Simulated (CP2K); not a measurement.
**C2H4FNO (SMILES O/C=N/CF) at AM1**

What is the vertical singlet–triplet gap of C2H4FNO at AM1? 

The calculation is run with CP2K 2026.2.

3 further runs of the same task are left out: 1 that didn't finish, 2 set aside as unsound or not needed.

## 1. Starting point

The species is C2H4FNO (9 atoms), meant as a singlet with charge 0. As SMILES, `O/C=N/CF`. The shape is that of a GFN2-xTB optimisation. This is one conformer, not always the lowest.

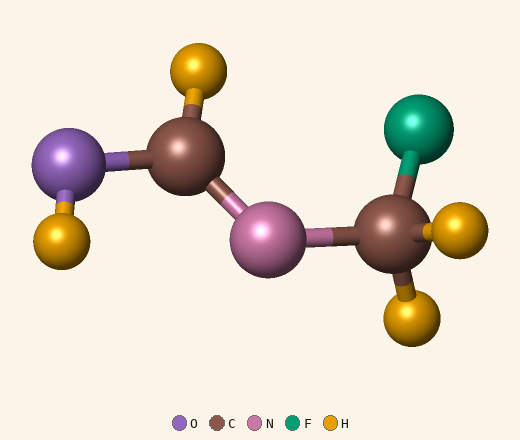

The structure, seen from a chosen angle (oxygen purple, carbon brown, nitrogen pink, fluorine teal, hydrogen amber).

## 2. Energy and forces at AM1

The input, calc.inp:

```
&GLOBAL
 PROJECT_NAME calc
 RUN_TYPE ENERGY_FORCE
 PRINT_LEVEL MEDIUM
&END GLOBAL

&FORCE_EVAL
 METHOD QS
 &DFT
  ! Quickstep
  &QS
   METHOD AM1
   EPS_DEFAULT 1.0E-10
   &SE
    &COULOMB
     CUTOFF [angstrom] 50
     RC_RANGE [angstrom] 0
    &END COULOMB
    &EXCHANGE
     CUTOFF [angstrom] 50
     RC_RANGE [angstrom] 0
    &END EXCHANGE
   &END SE
  &END QS
  &POISSON
   PERIODIC NONE
   POISSON_SOLVER ANALYTIC
  &END POISSON
  &SCF
   SCF_GUESS ATOMIC
   EPS_SCF 1.0E-06
   MAX_SCF 40
   &OT
    MINIMIZER DIIS
    PRECONDITIONER FULL_ALL
   &END OT
   &OUTER_SCF
    EPS_SCF 1.0E-06
    MAX_SCF 10
   &END OUTER_SCF
  &END SCF
  &PRINT
   &MOMENTS
    PERIODIC F
    REFERENCE COM
    MAX_MOMENT 1
   &END MOMENTS
   &MO_CUBES
    NLUMO 1
    NHOMO -1
    WRITE_CUBE F
   &END MO_CUBES
   &HIRSHFELD OFF
   &END HIRSHFELD
  &END PRINT
 &END DFT
 &SUBSYS
  ! vacuum box
  &CELL
   ABC 12.4 9.7 11.2
   PERIODIC NONE
  &END CELL
  &COORD
   O     -1.999460     0.045810     1.035860
   C     -0.716000    -0.082760     0.739620
   N     -0.281220     0.160350    -0.417030
   C      1.072730     0.034130    -0.770530
   F      1.906980    -0.374680     0.256500
   H     -2.481960     0.335440     0.246620
   H     -0.125380    -0.411430     1.597320
   H      1.171970    -0.710560    -1.570820
   H      1.452330     1.003710    -1.117530
  &END COORD
  &TOPOLOGY
   &CENTER_COORDINATES
   &END CENTER_COORDINATES
  &END TOPOLOGY
 &END SUBSYS
 ! extra output
 &PRINT
  &FORCES ON
  &END FORCES
 &END PRINT
&END FORCE_EVAL
```

Run with:

```bash
OMP_NUM_THREADS=1 cp2k.psmp calc.inp > calc.out
```

The log of the run:

```text
CP2K| version string:                                       CP2K version 2026.2
[...]
 GLOBAL| Method name                                                        CP2K
[...]
 GLOBAL| Run type                                                   ENERGY_FORCE
[...]
                             - Atoms:                                          9
[...]
                             - Spherical basis functions:                     24
[...]
 Number of electrons:                                                         30
[...]
     1 OT DIIS     0.15E+00    0.0     0.36923780       -42.5722370892 -4.26E+01
[...]
     7 OT DIIS     0.15E+00    0.0     0.00000090       -48.6345696504 -3.40E-10
  *** SCF run converged in     7 steps ***
  Core-core repulsion energy [eV]:                           2313.54555892004009
  Core Hamiltonian energy [eV]:                             -2174.16149442965752
  Two-electron integral energy [eV]:                        -2925.59601589056911
  Electronic energy [eV]:                                   -3636.95950237494208
  Total energy [eV]:                                        -1323.41394345490176
  Atomic reference energy [eV]:                              1320.17556362772689
  Heat of formation [kcal/mol]:                               -74.67881881920869
[...]
 SE_DIPOLE| Moment [Debye]          0.18703256      -0.14753431       0.48012173
 SE_DIPOLE| Derivative [a.u.]       0.00000000       0.00000000       0.00000000
 *** WARNING in qs_scf_post_se.F:140 :: Printing of MO cube files not ***
 *** implemented for Semi-Empirical method.                           ***
 ENERGY| Total FORCE_EVAL ( QS ) energy [hartree]            -48.634569650440994
 FORCES| Atomic forces [hartree/bohr]
 FORCES|   Atom     x               y               z               |f|
 FORCES|      1 -5.41871629E-02  4.77942922E-03  1.47207757E-02   5.63541729E-02
 FORCES|      2  2.70668554E-02 -1.34580521E-02  3.34851710E-02   4.51108690E-02
 FORCES|      3 -9.96277520E-03  1.63864177E-02 -5.40945652E-02   5.73933232E-02
 FORCES|      4  1.97460295E-02 -4.98920770E-03  5.87799817E-03   2.11978474E-02
 FORCES|      5  1.80066549E-02 -6.70164758E-03  1.45847326E-02   2.41219014E-02
 FORCES|      6 -9.85756193E-03  1.97264386E-03 -1.21644943E-03   1.01263320E-02
 FORCES|      7  4.95863927E-03 -5.34878744E-03  1.68438769E-02   1.83552124E-02
 FORCES|      8 -9.21819960E-04 -1.52798830E-02 -2.01950827E-02   2.53409933E-02
 FORCES|      9  5.15114093E-03  2.26390870E-02 -1.00064571E-02   2.52822408E-02
 FORCES| Sum     1.94289029E-16  3.60822483E-16  1.44328993E-15
 FORCES| Total atomic force                                       1.50034227E-15
[...]
```

Wall time 1.4 s (1 thread of Intel Xeon 6975P-C (Granite Rapids), shared host); peak memory 0.18 GiB.

## 3. The triplet at the same level

The input, gas.inp:

```
&GLOBAL
   PROJECT_NAME gas
   RUN_TYPE ENERGY_FORCE
   PRINT_LEVEL MEDIUM
&END

&FORCE_EVAL
   METHOD QUICKSTEP
   &DFT
      MULTIPLICITY 3
      SPIN_POLARIZED T
      # Quickstep
      &QS
         METHOD AM1
         EPS_DEFAULT 1.0E-10
         &SE
            &COULOMB
               CUTOFF [angstrom] 50
               RC_RANGE [angstrom] 0
            &END
            &EXCHANGE
               CUTOFF [angstrom] 50
               RC_RANGE [angstrom] 0
            &END
         &END
      &END
      &POISSON
         PERIODIC NONE
         POISSON_SOLVER ANALYTIC
      &END
      # SCF settings
      &SCF
         SCF_GUESS ATOMIC
         EPS_SCF 1.0E-06
         MAX_SCF 40
         &OT
            MINIMIZER CG
            PRECONDITIONER FULL_SINGLE_INVERSE
         &END
         &OUTER_SCF
            EPS_SCF 1.0E-06
            MAX_SCF 10
         &END
      &END
      # extra output
      &PRINT
         &MOMENTS
            PERIODIC F
            REFERENCE COM
            MAX_MOMENT 1
         &END
         &MO_CUBES
            NLUMO 1
            NHOMO -1
            WRITE_CUBE F
         &END
         &HIRSHFELD OFF
         &END
      &END
   &END
   # atoms, cell and kinds
   &SUBSYS
      &CELL
         ABC 12.4 9.7 11.2
         PERIODIC NONE
      &END
      &COORD
         O     -1.999460     0.045810     1.035860
         C     -0.716000    -0.082760     0.739620
         N     -0.281220     0.160350    -0.417030
         C      1.072730     0.034130    -0.770530
         F      1.906980    -0.374680     0.256500
         H     -2.481960     0.335440     0.246620
         H     -0.125380    -0.411430     1.597320
         H      1.171970    -0.710560    -1.570820
         H      1.452330     1.003710    -1.117530
      &END
      &TOPOLOGY
         &CENTER_COORDINATES
         &END
      &END
   &END
   # extra output
   &PRINT
      &FORCES ON
      &END
   &END
&END
```

Run with:

```bash
OMP_NUM_THREADS=1 cp2k.psmp gas.inp > gas.out
```

The log of the run:

```text
CP2K| version string:                                       CP2K version 2026.2
[...]
 GLOBAL| Method name                                                        CP2K
[...]
 GLOBAL| Run type                                                   ENERGY_FORCE
[...]
                             - Atoms:                                          9
[...]
                             - Spherical basis functions:                     24
[...]
 Number of electrons:                                                         16
[...]
     1 OT CG       0.80E-01    0.0     0.16443913       -42.4440715024 -4.24E+01
[...]
    33 OT CG       0.41E+00    0.0     0.00000094       -48.5197205787 -2.81E-10
  *** SCF run converged in    33 steps ***
  Core-core repulsion energy [eV]:                           2313.54555892004009
  Core Hamiltonian energy [eV]:                             -2164.16917974231956
  Two-electron integral energy [eV]:                        -2939.33024091343395
  Electronic energy [eV]:                                   -3633.83430019903699
  Total energy [eV]:                                        -1320.28874127899667
  Atomic reference energy [eV]:                              1320.17556362772689
  Heat of formation [kcal/mol]:                                -2.60993884739057
[...]
 SE_DIPOLE| Moment [Debye]         -0.12222158      -0.40126431       1.60996939
 SE_DIPOLE| Derivative [a.u.]       0.00000000       0.00000000       0.00000000
 *** WARNING in qs_scf_post_se.F:140 :: Printing of MO cube files not ***
 *** implemented for Semi-Empirical method.                           ***
 ENERGY| Total FORCE_EVAL ( QS ) energy [hartree]            -48.519720578809583
 FORCES| Atomic forces [hartree/bohr]
 FORCES|   Atom     x               y               z               |f|
 FORCES|      1 -3.62449944E-02  3.56756292E-03  8.36994176E-03   3.73695471E-02
 FORCES|      2 -5.25819280E-02 -5.27961818E-02  2.26231854E-01   2.38187211E-01
 FORCES|      3  7.07105800E-02  5.58030506E-02 -2.47965950E-01   2.63820164E-01
 FORCES|      4  4.08033162E-03 -6.83011010E-03  2.27118608E-02   2.40650811E-02
 FORCES|      5  1.87636980E-02 -6.19051872E-03  1.21068795E-02   2.31727300E-02
 FORCES|      6 -9.34821831E-03  2.03476481E-03 -1.79152962E-03   9.73339775E-03
 FORCES|      7  3.54464226E-03 -4.21561119E-03  1.35615410E-02   1.46373243E-02
 FORCES|      8 -2.72398393E-03 -1.58422663E-02 -2.20209985E-02   2.72639297E-02
 FORCES|      9  3.79987267E-03  2.44693097E-02 -1.12035980E-02   2.71791604E-02
 FORCES| Sum    -1.48492330E-15 -1.94289029E-16  1.16573418E-15
 FORCES| Total atomic force                                       1.89780968E-15
[...]
```

Wall time 2.1 s (1 thread of Intel Xeon 6975P-C (Granite Rapids), shared host); peak memory 0.19 GiB.

## 4. Summary of results

Level: AM1.

```
                                          quantity           value
                             singlet: total energy    -48.63457 Eh
                            singlet: dipole moment          0.54 D
singlet: heat of formation at this unrelaxed shape  -74.7 kcal/mol
                 singlet: largest force on an atom      2.951 eV/Å
                             triplet: total energy    -48.51972 Eh
                            triplet: dipole moment          1.66 D
triplet: heat of formation at this unrelaxed shape   -2.6 kcal/mol
                 triplet: largest force on an atom     13.566 eV/Å
  vertical energy of the triplet above the singlet        3.125 eV
```

What this shows: At this shape the triplet lies 3.13 eV (72 kcal/mol) above the singlet. The largest force (singlet) is 2.95 eV/Å: the shape isn't a stationary point for this species at this level.
